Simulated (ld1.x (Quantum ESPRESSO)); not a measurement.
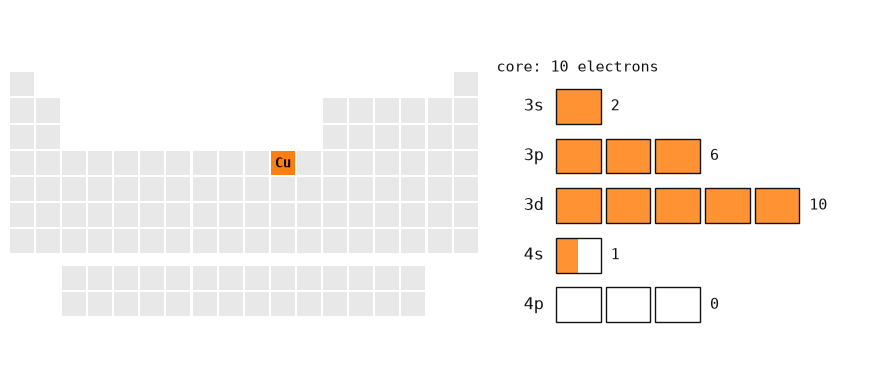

Left, the place of copper in the periodic table; right, the valence shells of the reference configuration: a box for each of the 2l + 1 orbitals, shaded by the share of the shell that is filled, with the electron count at the right.

# Run report: Cu, pseudopotential generation (part 1 of 2)

Copper (Cu, Z = 29), core [Ne], reference valence 3s2 3p6 3d10 4s1 4p0, valence charge 19. Computed at this level: TM potential, PBE, scalar-relativistic, made with ld1.x (Quantum ESPRESSO) 7.5.

Input file:
```
 &input
   title='Cu', zed=29., rel=1, dft='PBE', iswitch=3,
   config='[Ar] 3d10 4s1 4p0',
   nld=3, rlderiv=1.70, eminld=-10.0, emaxld=5.0, deld=0.04
 /
 &inputp
   pseudotype=2, tm=.true., lloc=0,
   nlcc=.false.,
   file_pseudopw='Cu.UPF', file_wfcaegen='ae.wfc', file_wfcncgen='nc.wfc', file_beta='beta', file_chi='chi'
 /
3
3P  2  1   6.00   0.00  0.95  0.95  0.0
3D  3  2  10.00   0.00  1.55  1.55  0.0
3S  1  0   2.00   0.00  1.00  1.00  0.0
 &test
   configts(1)='3s2 3p6 3d10 4s1 4p0'
 /
```

Input of the test run:
```
 &input
   title='Cu', zed=29., rel=1, dft='PBE', iswitch=2,
   config='[Ar] 3d10 4s1 4p0'
 /
 &test
   file_pseudo='Cu.UPF', nconf=8,
   configts(1)='3s2 3p6 3d10 4s1 4p0',
   configts(2)='3s2 3p6 3d10 4s0 4p0',
   configts(3)='3s2 3p6 3d9 4s0 4p0',
   configts(4)='3s2 3p6 3d8 4s0 4p0',
   configts(5)='3s2 3p6 3d7 4s0 4p0',
   configts(6)='3s2 3p6 3d10 4s0.5 4p0',
   configts(7)='3s2 3p6 3d9 4s1 4p1',
   configts(8)='3s2 3p6 3d10 4s0 4p1'
 /
```

Hardware: 1 CPU thread, shared host.

Command:
```bash
ld1.x < Cu.in > Cu.out
```

Log:
```
     Program LD1 v.7.5
     --------------------------- All-electron run ----------------------------

     Cu
     scalar relativistic calculation

     atomic number is 29.00
     dft =PBE   lsd =0 sic =0 latt =0  beta=0.20 tr2=1.0E-14
     Exchange-correlation= PBE
                           (   1   4   3   4   0   0   0)
     mesh =1199 r(mesh) = 100.25372 a.u. xmin = -7.00 dx = 0.01250
     1 Ry =  13.60569312 eV, c = 137.03599908

     n l     nl                  e(Ry)          e(Ha)          e(eV)
     1 0     1S 1( 2.00)      -650.5489      -325.2745     -8851.1694
     2 0     2S 1( 2.00)       -78.0904       -39.0452     -1062.4738
     2 1     2P 1( 6.00)       -67.3965       -33.6983      -916.9763
     3 0     3S 1( 2.00)        -8.4305        -4.2153      -114.7030
     3 1     3P 1( 6.00)        -5.3024        -2.6512       -72.1430
     3 2     3D 1(10.00)        -0.3703        -0.1851        -5.0378
     4 0     4S 1( 1.00)        -0.3388        -0.1694        -4.6093
     4 1     4P 1( 0.00)        -0.0512        -0.0256        -0.6967

     final scf error:  5.3E-15 reached in  32 iterations

     Etot =   -3309.701531 Ry,   -1654.850765 Ha,  -45030.783357 eV

     Ekin =    3358.932341 Ry,    1679.466170 Ha,   45700.602648 eV
     Encl =   -7969.314771 Ry,   -3984.657386 Ha, -108428.051175 eV
     Eh   =    1435.751702 Ry,     717.875851 Ha,   19534.397054 eV
     Exc  =    -135.070802 Ry,     -67.535401 Ha,   -1837.731883 eV

     normalization and overlap integrals

     s(1S/1S) =  1.000000  <r> =   0.0521  <r2> =    0.0037  r(max) =   0.0341
     s(2S/2S) =  1.000000  <r> =   0.2352  <r2> =    0.0653  r(max) =   0.1960
     s(2P/2P) =  1.000000  <r> =   0.2064  <r2> =    0.0523  r(max) =   0.1585
     s(3S/3S) =  1.000000  <r> =   0.7119  <r2> =    0.5863  r(max) =   0.6112
     s(3P/3P) =  1.000000  <r> =   0.7494  <r2> =    0.6650  r(max) =   0.6189
     s(3D/3D) =  1.000000  <r> =   1.0474  <r2> =    1.5756  r(max) =   0.6036
     s(4S/4S) =  1.000000  <r> =   2.9362  <r2> =   10.2155  r(max) =   2.2710
     s(4P/4P) =  1.000000  <r> =   5.1791  <r2> =   33.4210  r(max) =   3.6517

     ------------------------ End of All-electron run ------------------------

     --------------------- Generating NC pseudopotential ---------------------

      Generating local pot.: lloc=0, matching radius rcloc =   1.0000

      Wfc   3P  rcut= 0.959  Using Troullier-Martins method

      Wfc   3D  rcut= 1.541  Using Troullier-Martins method

     ------------------- End of pseudopotential generation -------------------

     --------------------------- All-electron run ----------------------------

     Cu
     scalar relativistic calculation

     atomic number is 29.00
     dft =PBE   lsd =0 sic =0 latt =0  beta=0.20 tr2=1.0E-14
     Exchange-correlation= PBE
                           (   1   4   3   4   0   0   0)
     mesh =1199 r(mesh) = 100.25372 a.u. xmin = -7.00 dx = 0.01250
     1 Ry =  13.60569312 eV, c = 137.03599908

     n l     nl                  e(Ry)          e(Ha)          e(eV)
     1 0     1S 1( 2.00)      -650.5489      -325.2745     -8851.1694
     2 0     2S 1( 2.00)       -78.0904       -39.0452     -1062.4738
     2 1     2P 1( 6.00)       -67.3965       -33.6983      -916.9763
     3 0     3S 1( 2.00)        -8.4305        -4.2153      -114.7030
     3 1     3P 1( 6.00)        -5.3024        -2.6512       -72.1430
     3 2     3D 1(10.00)        -0.3703        -0.1851        -5.0378
     4 0     4S 1( 1.00)        -0.3388        -0.1694        -4.6093
     4 1     4P 1( 0.00)        -0.0512        -0.0256        -0.6967

     final scf error:  5.3E-15 reached in  32 iterations

     Etot =   -3309.701531 Ry,   -1654.850765 Ha,  -45030.783357 eV

     Ekin =    3358.932341 Ry,    1679.466170 Ha,   45700.602648 eV
     Encl =   -7969.314771 Ry,   -3984.657386 Ha, -108428.051175 eV
     Eh   =    1435.751702 Ry,     717.875851 Ha,   19534.397054 eV
     Exc  =    -135.070802 Ry,     -67.535401 Ha,   -1837.731883 eV

     normalization and overlap integrals

     s(1S/1S) =  1.000000  <r> =   0.0521  <r2> =    0.0037  r(max) =   0.0341
     s(2S/2S) =  1.000000  <r> =   0.2352  <r2> =    0.0653  r(max) =   0.1960
     s(2P/2P) =  1.000000  <r> =   0.2064  <r2> =    0.0523  r(max) =   0.1585
     s(3S/3S) =  1.000000  <r> =   0.7119  <r2> =    0.5863  r(max) =   0.6112
     s(3P/3P) =  1.000000  <r> =   0.7494  <r2> =    0.6650  r(max) =   0.6189
     s(3D/3D) =  1.000000  <r> =   1.0474  <r2> =    1.5756  r(max) =   0.6036
     s(4S/4S) =  1.000000  <r> =   2.9362  <r2> =   10.2155  r(max) =   2.2710
     s(4P/4P) =  1.000000  <r> =   5.1791  <r2> =   33.4210  r(max) =   3.6517

     ------------------------ End of All-electron run ------------------------

     Computing logarithmic derivative in   1.69295
     Computing logarithmic derivative in   1.69295
     Computing the partial wave expansion
       no projector for channel:   0
     R is outside the sphere for l=    1 j= 0.00
     R is outside the sphere for l=    2 j= 0.00

     ---------------------- Testing the pseudopotential ----------------------

     Cu
     scalar relativistic calculation

     atomic number is 29.00   valence charge is 19.00
     dft =PBE   lsd =0 sic =0 latt =0  beta=0.20 tr2=1.0E-14
     mesh =1199 r(mesh) = 100.25372 xmin = -7.00 dx = 0.01250

     n l     nl             e AE (Ry)        e PS (Ry)    De AE-PS (Ry)
     1 0     3S   1( 2.00)       -8.43051       -8.43053        0.00002
     2 1     3P   1( 6.00)       -5.30241       -5.30248        0.00007
     3 2     3D   1(10.00)       -0.37027       -0.37027        0.00000
     2 0     4S   1( 1.00)       -0.33878       -0.36625        0.02747  !
     3 1     4P   1( 0.00)       -0.05121       -0.05316        0.00195

     eps = 2.9E-15  iter = 21

     Etot =   -3309.701531 Ry,   -1654.850765 Ha,  -45030.783357 eV
     Etotps =  -382.923145 Ry,    -191.461572 Ha,   -5209.934794 eV

     Ekin =     199.491255 Ry,      99.745628 Ha,    2714.216802 eV
     Encl =    -826.242044 Ry,    -413.121022 Ha,  -11241.595696 eV
     Ehrt =     341.334322 Ry,     170.667161 Ha,    4644.090034 eV
     Ecxc =     -36.759996 Ry,     -18.379998 Ha,    -500.145230 eV
     Epseu=     -60.746681 Ry,     -30.373341 Ha,    -826.500704 eV

     ---------------------- End of pseudopotential test ----------------------
```

Output of the test run (extracts):
```
     ---------------------- Testing the pseudopotential ----------------------

     Cu
     scalar relativistic calculation

     atomic number is 29.00   valence charge is 19.00
     dft =PBE   lsd =0 sic =0 latt =0  beta=0.20 tr2=1.0E-14
     mesh =1199 r(mesh) = 100.25372 xmin = -7.00 dx = 0.01250

     n l     nl             e AE (Ry)        e PS (Ry)    De AE-PS (Ry)
     1 0     3S   1( 2.00)       -8.43051       -8.43053        0.00002
     2 1     3P   1( 6.00)       -5.30241       -5.30248        0.00007
     3 2     3D   1(10.00)       -0.37027       -0.37027        0.00000
     2 0     4S   1( 1.00)       -0.33878       -0.36625        0.02747  !
     3 1     4P   1( 0.00)       -0.05121       -0.05316        0.00195

     eps = 5.0E-15  iter = 21

     Etot =   -3309.701531 Ry,   -1654.850765 Ha,  -45030.783357 eV
     Etotps =  -382.923144 Ry,    -191.461572 Ha,   -5209.934782 eV

     Ekin =     199.491257 Ry,      99.745628 Ha,    2714.216817 eV
     Encl =    -826.242044 Ry,    -413.121022 Ha,  -11241.595697 eV
     Ehrt =     341.334322 Ry,     170.667161 Ha,    4644.090034 eV
     Ecxc =     -36.759996 Ry,     -18.379998 Ha,    -500.145230 eV
     Epseu=     -60.746681 Ry,     -30.373341 Ha,    -826.500705 eV

     ---------------------- End of pseudopotential test ----------------------

     ---------------------- Testing the pseudopotential ----------------------

     Cu
     scalar relativistic calculation

     atomic number is 29.00   valence charge is 19.00
     dft =PBE   lsd =0 sic =0 latt =0  beta=0.20 tr2=1.0E-14
     mesh =1199 r(mesh) = 100.25372 xmin = -7.00 dx = 0.01250

     n l     nl             e AE (Ry)        e PS (Ry)    De AE-PS (Ry)
     1 0     3S   1( 2.00)       -9.06400       -9.08375        0.01975  !
     2 1     3P   1( 6.00)       -5.93825       -5.95790        0.01965  !
     3 2     3D   1(10.00)       -1.00387       -1.02383        0.01995  !
     2 0     4S   1( 0.00)       -0.87409       -0.92144        0.04735  !
     3 1     4P   1( 0.00)       -0.48142       -0.49486        0.01345  !

     eps = 6.3E-15  iter = 23

     Etot =   -3309.102669 Ry,   -1654.551334 Ha,  -45022.635421 eV
     Etotps =  -382.286996 Ry,    -191.143498 Ha,   -5201.279557 eV
     dEtot_ae =       0.598862 Ry
     dEtot_ps =       0.636147 Ry,   Delta E=      -0.037285 Ry

     Ekin =     200.563055 Ry,     100.281527 Ha,    2728.799375 eV
     Encl =    -814.220433 Ry,    -407.110217 Ha,  -11078.033349 eV
     Ehrt =     329.204437 Ry,     164.602218 Ha,    4479.054540 eV
     Ecxc =     -36.477971 Ry,     -18.238986 Ha,    -496.308085 eV
     Epseu=     -61.356083 Ry,     -30.678041 Ha,    -834.792036 eV

     ---------------------- End of pseudopotential test ----------------------

     ---------------------- Testing the pseudopotential ----------------------

     Cu
     scalar relativistic calculation

     atomic number is 29.00   valence charge is 19.00
     dft =PBE   lsd =0 sic =0 latt =0  beta=0.20 tr2=1.0E-14
     mesh =1199 r(mesh) = 100.25372 xmin = -7.00 dx = 0.01250

     n l     nl             e AE (Ry)        e PS (Ry)    De AE-PS (Ry)
     1 0     3S   1( 2.00)      -10.31083      -10.34188        0.03106  !
     2 1     3P   1( 6.00)       -7.17487       -7.20599        0.03111  !
     3 2     3D   1( 9.00)       -2.17762       -2.20404        0.02641  !
     2 0     4S   1( 0.00)       -1.64243       -1.71623        0.07380  !
     3 1     4P   1( 0.00)       -1.12816       -1.15313        0.02497  !

     eps = 8.0E-15  iter = 18

     Etot =   -3307.534761 Ry,   -1653.767381 Ha,  -45001.302955 eV
     Etotps =  -380.695277 Ry,    -190.347638 Ha,   -5179.623110 eV
     dEtot_ae =       2.166770 Ry
     dEtot_ps =       2.227867 Ry,   Delta E=      -0.061097 Ry

     Ekin =     197.652230 Ry,      98.826115 Ha,    2689.195589 eV
     Encl =    -789.534914 Ry,    -394.767457 Ha,  -10742.169744 eV
     Ehrt =     307.675052 Ry,     153.837526 Ha,    4186.132332 eV
     Ecxc =     -35.399738 Ry,     -17.699869 Ha,    -481.637974 eV
     Epseu=     -61.087907 Ry,     -30.543953 Ha,    -831.143314 eV

     ---------------------- End of pseudopotential test ----------------------

     ---------------------- Testing the pseudopotential ----------------------

     Cu
     scalar relativistic calculation

     atomic number is 29.00   valence charge is 19.00
     dft =PBE   lsd =0 sic =0 latt =0  beta=0.20 tr2=1.0E-14
     mesh =1199 r(mesh) = 100.25372 xmin = -7.00 dx = 0.01250

     n l     nl             e AE (Ry)        e PS (Ry)    De AE-PS (Ry)
     1 0     3S   1( 2.00)      -11.81043      -11.84906        0.03863  !
     2 1     3P   1( 6.00)       -8.65850       -8.69719        0.03869  !
     3 2     3D   1( 8.00)       -3.59499       -3.61646        0.02147  !
     2 0     4S   1( 0.00)       -2.53770       -2.64743        0.10973  !
     3 1     4P   1( 0.00)       -1.91536       -1.95633        0.04097  !

     eps = 3.4E-15  iter = 21

     Etot =   -3304.666857 Ry,   -1652.333428 Ha,  -44962.283127 eV
     Etotps =  -377.801821 Ry,    -188.900911 Ha,   -5140.255640 eV
     dEtot_ae =       5.034674 Ry
     dEtot_ps =       5.121323 Ry,   Delta E=      -0.086648 Ry

     Ekin =     192.590149 Ry,      96.295075 Ha,    2620.322468 eV
     Encl =    -759.502718 Ry,    -379.751359 Ha,  -10333.560904 eV
     Ehrt =     283.285046 Ry,     141.642523 Ha,    3854.289400 eV
     Ecxc =     -33.980565 Ry,     -16.990282 Ha,    -462.329138 eV
     Epseu=     -60.193734 Ry,     -30.096867 Ha,    -818.977466 eV

     ---------------------- End of pseudopotential test ----------------------

     ---------------------- Testing the pseudopotential ----------------------

     Cu
     scalar relativistic calculation

     atomic number is 29.00   valence charge is 19.00
     dft =PBE   lsd =0 sic =0 latt =0  beta=0.20 tr2=1.0E-14
     mesh =1199 r(mesh) = 100.25372 xmin = -7.00 dx = 0.01250

     n l     nl             e AE (Ry)        e PS (Ry)    De AE-PS (Ry)
     1 0     3S   1( 2.00)      -13.50856      -13.54322        0.03467  !
     2 1     3P   1( 6.00)      -10.33679      -10.37125        0.03445  !
     3 2     3D   1( 7.00)       -5.21378       -5.20791       -0.00587  !
     2 0     4S   1( 0.00)       -3.53893       -3.69484        0.15591  !
     3 1     4P   1( 0.00)       -2.81949       -2.88112        0.06163  !

     eps = 9.9E-15  iter = 29

     Etot =   -3300.278327 Ry,   -1650.139164 Ha,  -44902.574139 eV
     Etotps =  -373.402822 Ry,    -186.701411 Ha,   -5080.404207 eV
     dEtot_ae =       9.423204 Ry
     dEtot_ps =       9.520322 Ry,   Delta E=      -0.097118 Ry

     Ekin =     185.430771 Ry,      92.715385 Ha,    2522.914162 eV
     Encl =    -725.367410 Ry,    -362.683705 Ha,   -9869.126380 eV
     Ehrt =     257.409076 Ry,     128.704538 Ha,    3502.228891 eV
     Ecxc =     -32.295493 Ry,     -16.147746 Ha,    -439.402563 eV
     Epseu=     -58.579766 Ry,     -29.289883 Ha,    -797.018317 eV

     ---------------------- End of pseudopotential test ----------------------
```

(Continued in part 2.) Outcome of the run: generated; the pseudo-atom misses its reference levels by up to 0.37 eV (4s, which has no pseudo-wave of its own).

The calculation behind this took 1.7 s of wall time on one thread (processor not recorded).
